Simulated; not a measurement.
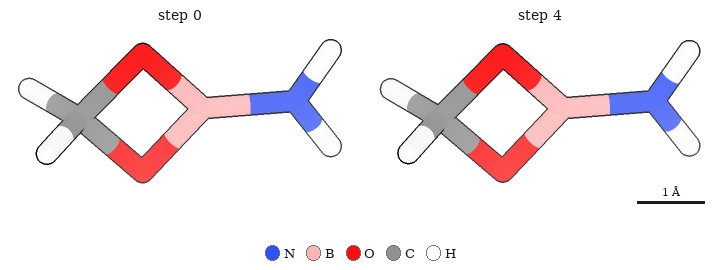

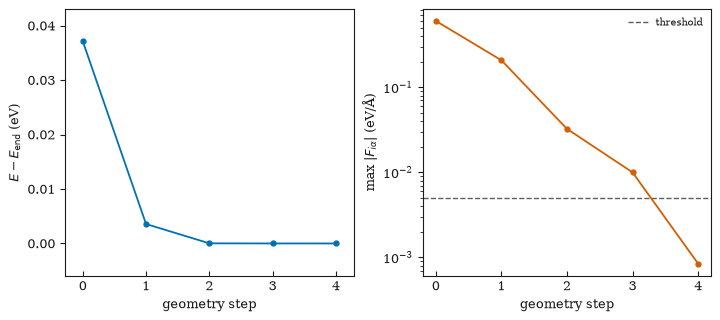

First and last geometry of a relaxation of CH4BNO2, with the history of the run. The picture is a stick view, seen at a tilt.

The start comes from PBE-D4/def2-SVP.

The calculation used RKS PBE0-D4/def2-TZVP.

The input:
```yaml
crystal:
  periodic: [false, false, false]
  atoms:
    - {symbol: N, position_ang: [-0.034986, 1.195345, -1.326707]}
    - {symbol: B, position_ang: [0.000455, 0.254889, -0.287860]}
    - {symbol: O, position_ang: [0.441198, -1.081745, -0.266511]}
    - {symbol: C, position_ang: [0.048003, -1.012160, 1.110035]}
    - {symbol: O, position_ang: [-0.393621, 0.350254, 1.059813]}
    - {symbol: H, position_ang: [-0.390830, 2.139636, -1.196285]}
    - {symbol: H, position_ang: [0.290203, 0.982527, -2.267076]}
    - {symbol: H, position_ang: [-0.779018, -1.718982, 1.352246]}
    - {symbol: H, position_ang: [0.907097, -1.156063, 1.805245]}
basis:
  gaussian: {orbitals: def2-TZVP}
hamiltonian: {xc: pbe0, dispersion: d4}
relax: {f_tol: 0.005, max_steps: 150}
```

What do the curves and the structures tell?

It converged. The largest moves after the best rigid fit, 0.028 Å, are those of H8 and H9. By element the largest moves are H 0.028 Å, N 0.014 Å, O 0.012 Å, C 0.005 Å, B 0.004 Å. Near-neighbour distances that change, for instance: C4–H8 1.115 → 1.094 Å, N1–H6 1.018 → 1.003 Å, B2–O3 1.408 → 1.395 Å, N1–B2 1.402 → 1.391 Å. Over 4 geometry steps the energy falls by 0.037 eV. Largest force component: 0.6 eV/Å at the start, 0.00084 eV/Å at the end. The run took of the order of 60 core-seconds on a shared host.
